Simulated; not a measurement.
## I2 (charge +1): single-point calculation

- system: I2 (iodine), charge +1, multiplicity 2
- method: SVWN5/def2-TZVP, UKS, core potentials def2-TZVP

The geometry was optimised with SVWN5/def2-TZVP.

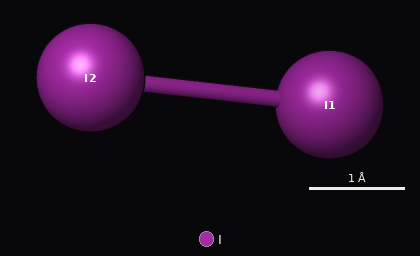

**Figure 1.** The structure (ball-and-stick view, seen at a tilt; atoms are numbered from 1 in the order of the input). Bond lengths as drawn: I–I 2.65 Å.

## Results in brief

| quantity | value |
| --- | --- |
| outcome | converged |
| total energy | −594.273022 hartree |
| basis functions | 100 |
| ⟨S²⟩ | 0.751 |
| SCF solution under orbital rotations | stable |
| hardware | 1 thread of Arm Neoverse V2, 24 GiB of memory available, shared host |
| wall time | 2.8 s |
| peak memory | 0.18 GiB |

## The input
```yaml
basis:
  gaussian:
    orbitals: def2-TZVP
crystal:
  periodic: [false, false, false]
  atoms:
    - symbol: I
      position_ang: [-0.000000, -0.000000, 0.009258]
    - symbol: I
      position_ang: [0.000000, 0.000000, 2.655752]
total_charge: 1
magnetization:
  spin_polarized: true
  initial_magnetization: 1
hamiltonian:
  xc: {name: SVWN5}
```

Command:
```bash
dft run job.yaml --threads 1 --pin off --max-ram 3480MiB --events-out events.jsonl --progress --plain --runs-dir runs
```

## Log
```
Functional definition: SVWN5
  name "SVWN5"
  exchange = slater_x
  correlation = vwn5_c
734 factors; their error is unknown
mean field evaluation 1: about -16170.1596 eV, gradient 1.4e1 eV
mean field evaluation 2: about -16169.3856 eV, gradient 2.3e1 eV
mean field evaluation 4: about -16170.9275 eV, gradient 4.0e0 eV
mean field evaluation 8: about -16170.9703 eV, gradient 2.6e0 eV
mean field evaluation 16: about -16170.9927 eV, gradient 1.8e-5 eV
mean field evaluation 32: about -16170.8752 eV, gradient 5.0e0 eV
mean field -16170.99270357 eV, -594.2730207636 hartree, gradient 1.4e-5 eV, S^2 0.750780; 2 other end points of the search recorded, 0 dependent functions left out
reference -16170.99273164 eV, -594.2730217954 hartree; 25, 24 occupied and 75, 76 virtual orbitals, 734 factors
Total energy: -16170.99273164 eV, -594.2730217954 hartree
```
